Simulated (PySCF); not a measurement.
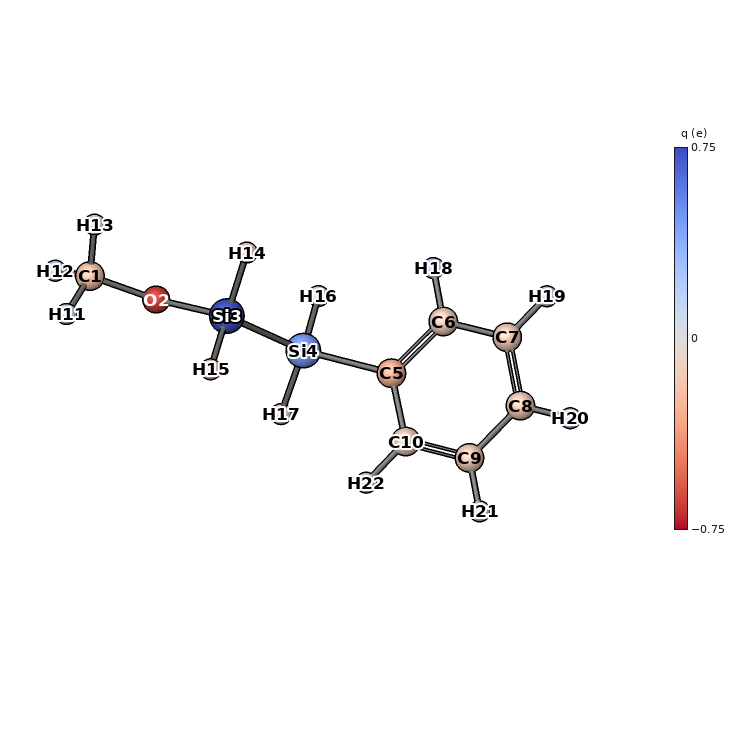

Atoms are coloured by their IAO charges. Computed geometry: GFN2-xTB optimisation. No frequency run is at hand to confirm it as a minimum. Method: PBE0/pcSseg-1, gas phase (PySCF 2.14.0).

Q: Which atom carries the highest charge (most positive or least negative)?

A: Si3 (0.72 e).

Q: And the lowest?

A: O2 (−0.65 e).

List the IAO charges.

| atom | value (e) |
| --- | --- |
| C1 | −0.20 |
| O2 | −0.65 |
| Si3 | 0.72 |
| Si4 | 0.45 |
| C5 | −0.27 |
| C6 | −0.14 |
| C7 | −0.15 |
| C8 | −0.15 |
| C9 | −0.15 |
| C10 | −0.14 |
| H11 | 0.13 |
| H12 | 0.15 |
| H13 | 0.13 |
| H14 | −0.14 |
| H15 | −0.14 |
| H16 | −0.10 |
| H17 | −0.10 |
| H18 | 0.14 |
| H19 | 0.15 |
| H20 | 0.15 |
| H21 | 0.15 |
| H22 | 0.14 |

The geometry is semi-empirical. Around Si such bond lengths and angles can be off by a tenth of an ångström or more and by several degrees, and values that hang on the shape move with them.

Run time: the PBE0/pcSseg-1 NMR shielding run behind this (22 atoms in its input) took 1.7 min of wall time on one thread of Arm Neoverse N1, with a peak memory of 1.1 GiB. The host was shared with other jobs, which can slow a run.
